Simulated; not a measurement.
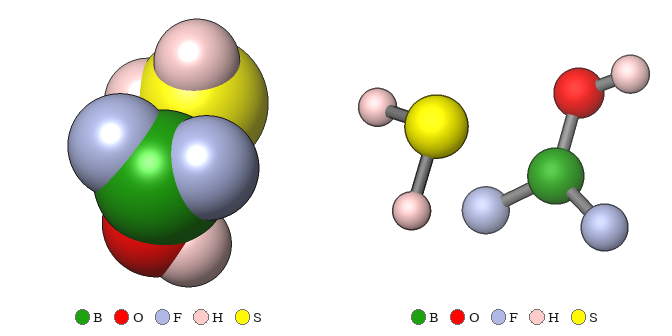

The same structure drawn twice, from different directions.

Computed geometry: PBE0-D4/def2-TZVP optimisation.

### What is the molecular formula?

BF₂H₃OS, 8 atoms: 1 boron, 2 fluorine, 3 hydrogen, 1 oxygen and 1 sulfur. Judged by distances it falls into 2 fragments: BF2HO, H2S.

### How many bonds of each kind are drawn?

2 B–F, 2 S–H, 1 B–O, 1 O–H. Sticks follow a distance rule.

### Give the symmetry (Schoenflies symbol).

C1.

Timing: the PBE0-D4/def2-TZVP run behind this (8 atoms in its input) took 3 min of wall time on 4 threads of Intel Xeon at 2.5 GHz. The host was shared, so the time is rough. The program was a development build.
